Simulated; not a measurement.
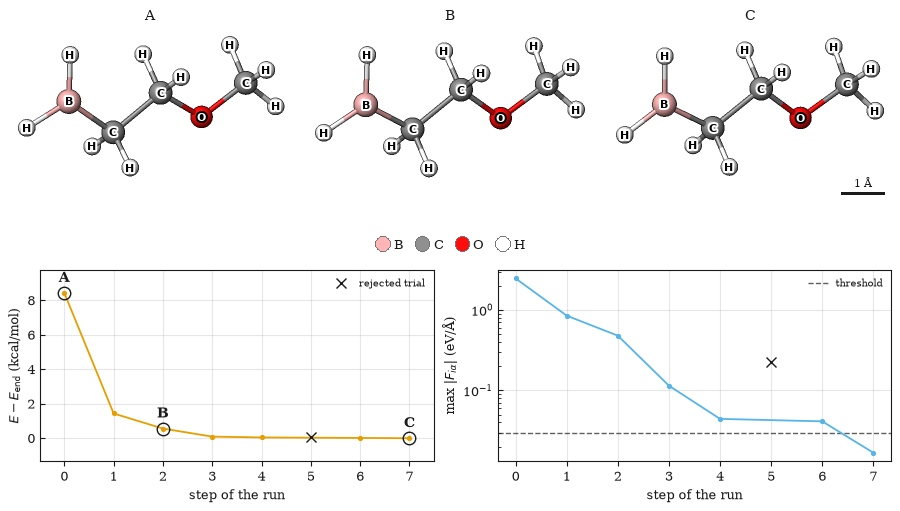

Frames of a relaxation of C3H9BO (coarse preliminary run), marked on the history of the run. The picture is a ball-and-stick view, seen at a tilt.

The start comes from a force field.

The calculation used RKS PBE-D4/def2-SVP. Settings: force threshold 0.03 eV/Å; at most 200 steps.

### What happens along the run?

After 6 accepted moves (7 points after the start) the energy has fallen by 8.43 kcal/mol. The largest force component goes from 2.5 to 0.017 eV/Å. The line search rejected the trial step at point 5 of the run, counted from 0. An H atom moves most after the best rigid fit: 0.18 Å. By element the largest moves are H 0.18 Å, B 0.13 Å, C 0.11 Å, O 0.05 Å. Among the contacts that change: B–H 1.151 → 1.221 Å, C–H 1.067 → 1.118 Å, C–O 1.359 → 1.405 Å, C–H 1.154 → 1.121 Å. Among the angles between lasting bonds that change: H–C–H 110.3° → 102.0°, B–C–C 110.2° → 118.2°, C–C–O 113.8° → 109.3°. The run took 8.5 s on 4 threads of Intel Xeon @ 2.60GHz, with other jobs on the host. From step 0 to 2: an H atom moves most (0.13 Å), energy −7.87 kcal/mol. From step 2 to 7: an H atom moves most (0.08 Å), energy −0.56 kcal/mol.
